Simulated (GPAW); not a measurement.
**Run report: GeNH$_{3}$F, property calculation**

System: GeNH$_{3}$F, multiplicity 2.
Method: TPSS/plane waves, UKS, dispersion D4, scalar-relativistic datasets (GPAW 26.7.0).

The geometry comes from this level: GFN2-xTB.

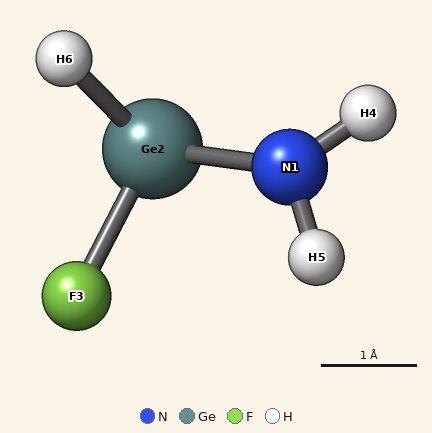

Fig. 1: The input geometry (ball-and-stick view, seen at a tilt; atoms are numbered from 1 in the order of the input). Sticks mark near contacts. Bond lengths as drawn: F–Ge 1.81 Å, Ge–H 1.62 Å, Ge–N 1.85 Å and H–N 1.01 Å.

### The input (run.py)
```python
import numpy as np
from ase import Atoms
from ase.calculators.mixing import SumCalculator
from ase.units import Bohr, Debye
from dftd4.ase import DFTD4
from gpaw import GPAW, PW

positions_bohr = np.array(
              [[ -0.983943,   0.689580,  -1.176638],
               [  0.087551,  -0.508752,   1.927596],
               [  2.138017,  -2.920345,   0.653656],
               [ -2.520403,   1.812380,  -1.298828],
               [ -1.028578,  -0.584851,  -2.598903],
               [  2.307356,   1.512008,   2.493116]])
molecule = Atoms('NGeFHHH', positions=positions_bohr * Bohr)
molecule.set_cell([13.0, 13.0, 13.0])
molecule.center()
molecule.set_initial_magnetic_moments([0.333333, 0.333333, 0.333333, 0.0, 0.0, 0.0])

calculator = GPAW(mode={'name': 'pw', 'ecut': 400},
                  xc='TPSS',
                  occupations={'name': 'fermi-dirac', 'width': 0.0, 'fixmagmom': True},
                  convergence={'eigenstates': 1e-06},
                  maxiter=80,
                  symmetry='off',
                  txt='-')
molecule.calc = SumCalculator([DFTD4(method='TPSS'), calculator])

energy = molecule.get_potential_energy()
print(f'Energy: {energy:.5f} eV')
forces = molecule.get_forces()
print('Forces (eV/Ang)')
for symbol, f in zip(molecule.symbols, forces):
    print(f'{symbol:2} {f[0]:9.4f} {f[1]:9.4f} {f[2]:9.4f}')
dipole = calculator.get_dipole_moment(molecule) / Debye
print(f'Dipole                  {np.linalg.norm(dipole):.3f} D')
```

Run as:
```bash
python run.py
```

### Log
```
__  _  _
 | _ |_)|_||  |
 |__||  | ||/\| - 26.7.0

units:  Angstrom and eV
cores:  1
OpenMP: False

Versions:
  Python: 3.12.14
  ASE:    3.29.0
  Numpy:  2.5.5
  Scipy:  1.18.1
  Libxc:  7.0.0

        _gpaw.cpython-312-aarch64-linux-gnu.so

Input parameters:
  mode=PW(ecut=400),
  convergence={'eigenstates': 1e-06},
  maxiter=80,
  occupations=Occupations(name='fermi-dirac', width=0.0, fixmagmom=True),
  symmetry=Symmetry(point_group=False, time_reversal=False),
  xc=XC(name='TPSS')

Diagonalizing LCAO Hamiltonian
Converting LCAO to pw mode
         .-------------------------------.
        /|                               |
       / |                               |
      /  |                               |
     /   |                               |
    /    |                               |
   /     |                               |
  /      |                               |
 *       |                               |
 |       |                               |
 |       |               H               |
 |       |           Ge                  |
 |       |         HN  F                 |
 |       |                               |
 |       |          H                    |
 |       |                               |
 |       .-------------------------------.
 |      /                               /
 |     /                               /
 |    /                               /
 |   /                               /
 |  /                               /
 | /                               /
 |/                               /
 *-------------------------------*

Atoms  # Å, Bohr magnetons
|   | symbol |        x |        y |        z |    initial magnetic moments |
|---|--------|----------|----------|----------|-----------------------------|
| 0 |      N | 6.035690 | 7.158065 | 5.905340 | ( 0.0000,  0.0000,  0.3333) |
| 1 |     Ge | 6.602700 | 6.523935 | 7.548030 | ( 0.0000,  0.0000,  0.3333) |
| 2 |      F | 7.687760 | 5.247775 | 6.873890 | ( 0.0000,  0.0000,  0.3333) |
| 3 |      H | 5.222630 | 7.752225 | 5.840680 | ( 0.0000,  0.0000,  0.0000) |
| 4 |      H | 6.012070 | 6.483665 | 5.152710 | ( 0.0000,  0.0000,  0.0000) |
| 5 |      H | 7.777370 | 7.593275 | 7.847290 | ( 0.0000,  0.0000,  0.0000) |

Unit cell  # Å
| periodic |         x |         y |         z |   lengths |    angles |
|----------|-----------|-----------|-----------|-----------|-----------|
|       no | 13.000000 |  0.000000 |  0.000000 | 13.000000 | 90.000000 |
|       no |  0.000000 | 13.000000 |  0.000000 | 13.000000 | 90.000000 |
|       no |  0.000000 |  0.000000 | 13.000000 | 13.000000 | 90.000000 |

Number of symmetries: 1
Symmetry operations  # r_c * U_cc + t_c -> r_c
|   | kind |            matrix            |
|---|------|------------------------------|
| 0 |  E   |  1, 0, 0,  0, 1, 0,  0, 0, 1 |

BZ-sampling:
  Number of BZ points: 1
  Number of IBZ points: 1

  Monkhorst-Pack size: [1, 1, 1]
  Monkhorst-Pack shift: [0, 0, 0]

K-points  # in reciprocal-cell coordinates
|   |                                coordinates |     weight |
|---|--------------------------------------------|------------|
| 0 | (  0.00000000,   0.00000000,   0.00000000) | 1.00000000 |

Plane wave coefficients: 19924
Cutoff: 400.0 eV

Spin-components: 2 (collinear spins)
Bands:           15
Projectors:      24
Spin-degeneracy: 1
Datatype:        float64

  Storage: CPU
  Wave functions: 9_563_520 bytes (9_563_520 per core)
  Projectors: 10_519_872 bytes (10_519_872 per core)

Parallelization:
  kpt:    1
  domain: 1
  band:   1

Density:
  Valence electrons: 19.0
  Components: 2
  Grid points: [60 60 60]
  Charge: 0.0  # |e|

Potential:
  Grid points: [60 60 60]

species:
  N:
    name:    Nitrogen
    Z:       7.0
    valence: 5
    core:    2
    charge:  0.0  # [|e|]
    file:    N.PBE.gz
    compensation charges:
      type: gauss
      rc: 0.18  # [Å]
      lmax: 2
    cutoffs:
      filter: 1.11  # [Å]
      core: 0.96  # [Å]
    projectors
    | kind |    occ | energy [eV] | rcut [Å] |
    |------|--------|-------------|----------|
    |   2s |  2.000 |     -18.583 |    0.603 |
    |   2p |  3.000 |      -7.089 |    0.529 |
    |    s |        |       8.629 |    0.603 |
    |    p |        |      20.123 |    0.529 |
    |    d |        |       0.000 |    0.577 |

    Using partial waves for N as LCAO basis

  Ge:
    name:    Germanium
    Z:       32.0
    valence: 4
    core:    28
    charge:  0.0  # [|e|]
    file:    Ge.PBE.gz
    compensation charges:
      type: gauss
      rc: 0.32  # [Å]
      lmax: 2
    cutoffs:
      filter: 1.77  # [Å]
      core: 3.42  # [Å]
    projectors
    | kind |    occ | energy [eV] | rcut [Å] |
    |------|--------|-------------|----------|
    |   4s |  2.000 |     -11.726 |    1.005 |
    |   4p |  2.000 |      -3.896 |    1.005 |
    |    s |        |      15.485 |    1.005 |
    |    p |        |      23.315 |    1.005 |
    |    d |        |       0.000 |    1.005 |

    Using partial waves for Ge as LCAO basis

  F:
    name:    Fluorine
    Z:       9.0
    valence: 7
    core:    2
    charge:  0.0  # [|e|]
    file:    F.PBE.gz
    compensation charges:
      type: gauss
      rc: 0.20  # [Å]
      lmax: 2
    cutoffs:
      filter: 1.14  # [Å]
      core: 0.74  # [Å]
    projectors
    | kind |    occ | energy [eV] | rcut [Å] |
    |------|--------|-------------|----------|
    |   2s |  2.000 |     -29.898 |    0.635 |
    |   2p |  5.000 |     -11.110 |    0.635 |
    |    s |        |      -2.687 |    0.635 |
    |    p |        |      16.102 |    0.635 |
    |    d |        |       0.000 |    0.635 |

    Using partial waves for F as LCAO basis

  H:
    name:    Hydrogen
    Z:       1.0
    valence: 1
    core:    0
    charge:  0.0  # [|e|]
    file:    H.PBE.gz
    compensation charges:
      type: gauss
      rc: 0.15  # [Å]
      lmax: 2
    cutoffs:
      filter: 0.85  # [Å]
      core: 0.53  # [Å]
    projectors
    | kind |    occ | energy [eV] | rcut [Å] |
    |------|--------|-------------|----------|
    |   1s |  1.000 |      -6.494 |    0.476 |
    |    s |        |      20.717 |    0.476 |
    |    p |        |       0.000 |    0.476 |

    Using partial waves for H as LCAO basis

Reference energy: -61330.910629  # eV

eigensolver:
  PPCG
  Converge bands: occupied
  niter=2

density mixing:
  MSR1-Mixer
  Pratt-step length: 0.05
  Maximum mixing coefficient: 0.75
  Old densities: 10
  SVD Regularization: 0.005
  Good broyden scale: 1.0
  Trust region scale: 1.0
  Backstep threshold: 4.0
  History deletion threshold: 6.0
  Fourier metric: weight=20.0, sigma=0.015

occupation numbers:
  Fixed magnetic moment: 1.000
  # Zero width

poisson solver:
  ecut: 3200.0  # eV

xc functional:
  name: TPSS with 2 nearest neighbor stencil

Initialization done in: 4.254 s

convergence criteria:
- Maximum integral of absolute [eigenst]ate change: 1e-06 eV^2 / valence electron
- Maximum [total energy] change in last 3 cyles: 0.0005 eV / valence electron
- Maximum integral of absolute [dens]ity change: 0.0001 electrons / valence electron
maximum number of iterations: 80

SCF iterations
|iter     |     time |      energy | eigst |  dens |  magmom |
|---------|----------|-------------|-------|-------|---------|
|iter:   1| 00:00:07 |   56.671624 | +0.80 |       |  +0.9951|
|iter:   2| 00:00:14 |   25.596306 | +1.45 | -0.25 |  +0.9953|
|iter:   3| 00:00:20 |  -41.093472 | +1.47 | -0.38 |  +0.9960|
|iter:   4| 00:00:27 |  -41.315287 | -1.15 | -0.58 |  +0.9962|
|iter:   5| 00:00:33 |  -36.388286 | -0.30 | -0.62 |  +0.9973|
|iter:   6| 00:00:40 |  -38.376177 | -0.40 | -0.79 |  +0.9984|
|iter:   7| 00:00:46 |  -36.852038 | -0.95 | -0.74 |  +0.9988|
|iter:   8| 00:00:53 |  -36.171189 | -0.56 | -0.90 |  +0.9989|
|iter:   9| 00:00:59 |  -36.286603 | -1.77 | -1.12 |  +0.9994|
|iter:  10| 00:01:06 |  -36.086125 | -1.19 | -1.25 |  +0.9999|
|iter:  11| 00:01:12 |  -36.096059 | -2.99 | -1.45 |  +1.0000|
|iter:  12| 00:01:19 |  -36.087762 | -2.77 | -1.54 |  +1.0002|
|iter:  13| 00:01:26 |  -36.089109c| -3.40 | -1.97 |  +1.0000|
|iter:  14| 00:01:33 |  -36.089277c| -4.10 | -2.50 |  +1.0000|
|iter:  15| 00:01:40 |  -36.089343c| -5.08 | -2.95 |  +1.0000|
|iter:  16| 00:01:47 |  -36.089325c| -5.74 | -3.43 |  +1.0000|
|iter:  17| 00:01:54 |  -36.089329c| -5.97 | -3.81 |  +1.0000|
|iter:  18| 00:02:00 |  -36.089325c| -5.92 | -4.42c|  +1.0000|
|iter:  19| 00:02:07 |  -36.089326c| -6.11c| -4.78c|  +1.0000|

Converged in 19 steps
SCF loop duration: 122.331 s (6.438 s/step)
Energy contributions relative to reference atoms: (reference = -61330.910629)

Energy contributions:
  Kinetic:          18.129807
  Coulomb:         -17.299328
  Zero:              0.247909
  External:          0.000000
  Xc:              -37.167713
  Entropy:           0.000000
  Spinorbit:         0.000000
  ----------------------------
  Free energy:     -36.089326
  Extrapolated:    -36.089326

dipole moment: (-0.546467, 0.335618, -0.035518)  # |e|*Ang

Total magnetic moment: (0.000000, 0.000000, 0.999999)

Local magnetic moments
|        x |        y |         z |
|----------|----------|-----------|
| 0.000000 | 0.000000 |  0.106516 |  # N    0
| 0.000000 | 0.000000 |  0.143111 |  # Ge   1
| 0.000000 | 0.000000 |  0.034450 |  # F    2
| 0.000000 | 0.000000 | -0.001450 |  # H    3
| 0.000000 | 0.000000 | -0.002077 |  # H    4
| 0.000000 | 0.000000 |  0.075696 |  # H    5

Fermi levels: -5.473, -4.167
Eigenvalues  # (at kpt = [0.000, 0.000, 0.000])
| band index |      eig [eV] | occ [0-1] |      eig [eV] | occ [0-1] |
|------------|---------------|-----------|---------------|-----------|
|          0 |       -28.498 |     1.000 |       -28.417 |     1.000 |
|          1 |       -22.379 |     1.000 |       -22.033 |     1.000 |
|          2 |       -13.763 |     1.000 |       -13.463 |     1.000 |
|          3 |       -12.502 |     1.000 |       -12.418 |     1.000 |
|          4 |       -10.035 |     1.000 |        -9.894 |     1.000 |
|          5 |        -9.489 |     1.000 |        -9.138 |     1.000 |
|          6 |        -8.803 |     1.000 |        -8.623 |     1.000 |
|          7 |        -8.161 |     1.000 |        -7.893 |     1.000 |
|          8 |        -7.529 |     1.000 |        -6.843 |     1.000 |
|          9 |        -5.473 |     1.000 |        -4.167 |     0.000 |
|         10 |        -0.934 |     0.000 |        -0.675 |     0.000 |
|         11 |        -0.606 |     0.000 |        -0.432 |     0.000 |
|         12 |        -0.088 |     0.000 |         0.047 |     0.000 |
|         13 |         0.330 |     0.000 |         0.509 |     0.000 |
|         14 |         0.629 |     0.000 |         0.669 |     0.000 |

Gap: 1.370 eV
Transition (v -> c):
  (s=1, k=0, n=8, [0.00, 0.00, 0.00]) -> (s=0, k=0, n=9, [0.00, 0.00, 0.00])
No difference between direct/indirect transitions
vacuum-level: 0.200  # V
Energy: -36.20483 eV

Forces  # eV/Ang
|        x |        y |        z |
|----------|----------|----------|
|  0.34837 |  0.41622 | -0.09953 |  # N    0
|  1.12375 | -0.11810 |  0.00227 |  # Ge   1
| -0.37535 | -0.26548 |  0.43314 |  # F    2
| -0.73912 |  0.51059 |  0.01533 |  # H    3
| -0.04751 | -0.67085 | -0.55451 |  # H    4
| -0.32824 | -0.06399 |  0.34149 |  # H    5

Force computation time: 0.678  # s
Forces (eV/Ang)
N     0.3514    0.4104   -0.0930
Ge    1.1158   -0.1235   -0.0054
F    -0.3804   -0.2597    0.4313
H    -0.7356    0.5085    0.0161
H    -0.0465   -0.6693   -0.5522
H    -0.3227   -0.0580    0.3414
Dipole                  3.085 D
```

### Summary

| quantity | value |
| --- | --- |
| outcome | converged |
| energy relative to the program's reference atoms | −36.2048 eV |
| dispersion energy | −0.004245 hartree |
| largest force | 1.123 eV/Å |
| dipole moment | 3.09 D |
| hardware | 1 thread of Arm Neoverse V1, 24 GiB of memory available, shared host |
| wall time | 2.1 min |
| peak memory | 0.9 GiB |
